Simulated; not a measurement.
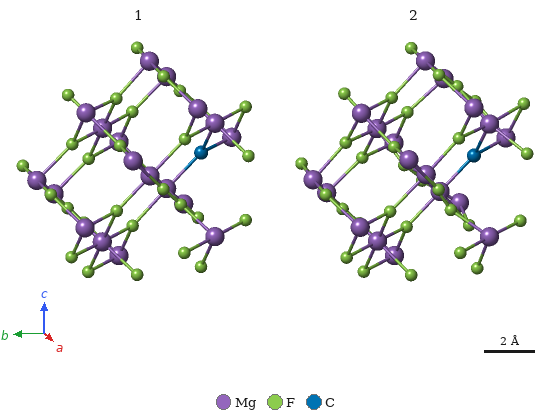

Two geometries of a defect cell of composition Mg24F47C (cell charge −2), drawn at one scale. One is the start of a relaxation, the other its converged end. The picture is a ball-and-stick view of the atoms within 5.0 Å of the atom that moves most (axes of the cell of the calculation, reduced to other axes (origin shifted)), seen from a free direction. Lengths and directions refer to the drawn axes.

Theory: DFT, PBEsol, PAW, plane waves. (plane-wave cutoff 420 eV; k-point mesh 1 × 1 × 1; mesh shifted by (0.25, 0.25, 0.25); collinear spin; atoms relaxed in a fixed cell; force threshold 0.03 eV/Å; at most 80 steps)

Question: Which of the two is the end point?

Answer: Structure 2 is the relaxed one. Over 6 geometry steps the energy falls by 2.462 eV per cell of the calculation. Largest force component: 1.8 eV/Å at the start, 0.022 eV/Å at the end. The largest moves, 0.35 Å, are those of F atoms. By element the largest moves are F 0.35 Å, C 0.15 Å, Mg 0.14 Å. The lattice vectors keep their values. Among the contacts that change: F–Mg 1.963 → 2.136 Å, F–Mg 1.939 → 2.075 Å, F–Mg 2.009 → 2.129 Å, F–Mg 1.910 → 2.018 Å. Bond angles that change, for instance: F–Mg–F 90.4° → 103.9°, F–Mg–F 178.8° → 166.6°, F–Mg–F 178.1° → 166.6°.

Limits of the set-up: the cell is charged, on a uniform background, and energies carry no finite-size correction.

Run time: the PBEsol relaxation behind this (72 atoms in its input) needed 6.7 s on one NVIDIA GB200 GPU, with 8 threads of Arm Neoverse V2. The command was `dft run in.yaml --threads 8 --pin off --max-ram 118750MiB --runs-dir r --events-out ev --progress --plain --backend cuda --devices 0, --max-vram 170GiB`. The host was shared with other jobs. The program was a development build.
